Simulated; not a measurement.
# Pair distribution of amorphous HgS

Amorphous HgS at 7.50 g/cm³. The cell comes from a melt at 2500 K, run with the Stillinger–Weber potential of Zhou and co-workers (2013) and cooled to 500 K at 20 K/ps; the structure is a snapshot at 500 K. The density was set from the start. g(r) compares the number of pairs at each distance with that of a uniform spread of atoms, here smoothed by 0.09 Å.

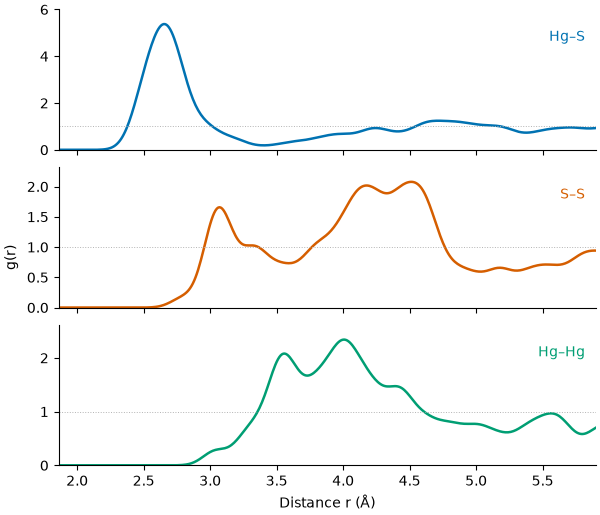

g(r) of Hg–S peaks at 2.7 Å. Counted to 3.4 Å, a Hg atom has 4.1 S neighbours on average, and 0.1 Å more makes that 4.2. Beyond 5.9 Å, half the width of the box, the cell's own copies would show.

Values given without a source come from calculations.

The run (SCF, PBE, HgS, 64 atoms, k-mesh 1×1×1, cutoff 420 eV) took 17 s on 4 threads of Arm Neoverse V2, shared host.
